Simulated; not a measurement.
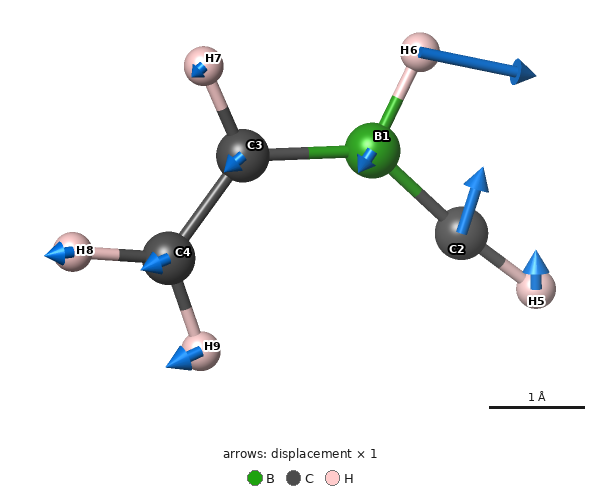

This is a relaxation of C₃H₅B. The starting structure is drawn; blue arrows show the displacements, at their true length. The two geometries are superimposed by the best rigid fit.

A ball-and-stick model, seen at a tilt.



These are results of RKS PBE-D4/def2-SVP, not measurements. (force threshold 0.03 eV/Å; at most 250 steps)

Which element moves most?

Hydrogen: up to 1.35 Å, against 0.74 Å for carbon.

What happened in the run?

After 14 accepted moves (16 points after the start) the energy has fallen by 53.5 kcal/mol. The largest force component goes from 2.5 to 0.026 eV/Å. The line search rejected the trial steps at points 6, 12 of the run, counted from 0. H6 moves most after the best rigid fit: 1.35 Å. By element the largest moves are H 1.35 Å, C 0.74 Å, B 0.28 Å. Some distances before and after: B1–H6 1.150 → 2.195 Å, C2–H6 2.031 → 1.103 Å, B1–C3 1.450 → 1.504 Å, C2–H5 1.060 → 1.102 Å. New bonds form, among them: C2–H6 (2.03 → 1.10 Å). Bonds break, among them: B1–H6 (1.15 → 2.20 Å). Among the angles between lasting bonds that change: B1–C2–H5 174.3° → 123.1°, C2–B1–C3 137.9° → 176.6°, B1–C3–C4 126.6° → 129.1°.

Cost: the run behind this (9 atoms in its input) took 20 s (wall time) on 2 threads of Intel Xeon Platinum 8259CL. Command: `dft run in.yaml --threads 2 --pin off --events-out ev --progress --plain --max-ram 4352MiB`. The host was shared, and the program was a development build.
